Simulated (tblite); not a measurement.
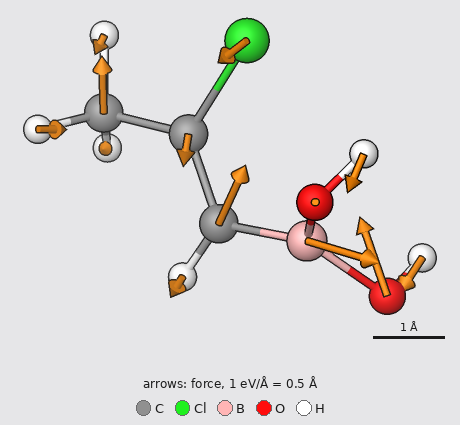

Starting geometry of C$_{3}$H$_{6}$BClO$_{2}$ with the computed forces as orange arrows. The picture is a ball-and-stick view, seen from a free direction.

These are results of GFN2-xTB geometry optimisation, gas phase in tblite, not measurements. 

Is this structure relaxed? If not, where do the atoms go?

It isn't relaxed: the largest force vector, on the B atom, is 2.63 eV/Å. The final displacements have little in common with the starting forces (cosine between the two patterns 0.29). The energy falls by 1.491 eV in 120 geometry steps. The atom that moves furthest after the best rigid fit is an H atom (1.25 Å). Largest moves by element: H 1.25 Å, Cl 1.12 Å, O 0.72 Å, C 0.50 Å, B 0.41 Å. Some distances before and after: B–O 1.459 → 1.347 Å, B–O 1.467 → 1.366 Å, C–Cl 1.785 → 1.723 Å, C–H 1.124 → 1.089 Å. Among the angles between lasting bonds that change: C–C–B 116.8° → 128.2°, B–C–H 124.7° → 116.9°, B–O–H 108.6° → 116.4°. Among other motions, groups turn about B–O by about 75°, B–O by about 65°, B–C by about 50°. The run took 2.1 s on 1 thread of Intel(R) Xeon(R) Processor @ 2.50GHz, with other jobs on the host.
